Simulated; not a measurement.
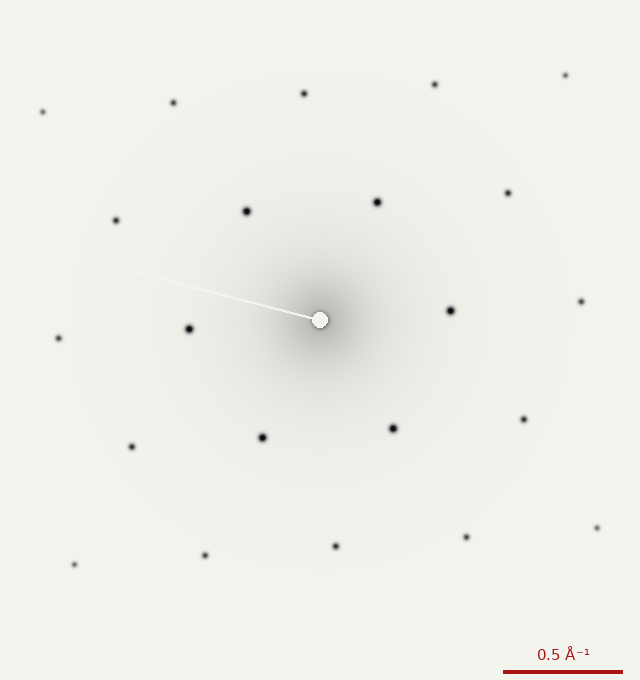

The pattern is a kinematic simulation for 120 kV electrons (no multiple scattering; isotropic B = 0.3 Å²).

It belongs to Er, space group Fm-3m (No. 225), a = 5.12 Å. Structure: the input geometry of an electronic-structure calculation (not necessarily at equilibrium); the starting structure was generated, so it need not be a known form of this composition.

```json
{"atom": "Er", "site": "4a", "symmetry": "m-3m", "x": "0.0000", "y": "0.0000", "z": "0.0000"}
```

Measure the pattern against the scale bar and name the zone.

Answer. The spots form a hexagonal net with both shortest vectors at d = 1.81 Å, 60.0° apart. They index as -2 2 0 and -2 0 2, so the zone axis is [111] (or an equivalent direction of <111>).

Which reflections of this zone are missing, and why?

Answer. The lattice centring (F) removes all reflections that break h + k = 2n, h + l = 2n.

Timing: the PBE single point with spin-orbit coupling behind this took 68 s on 4 threads (processor not recorded). The program was a development build.
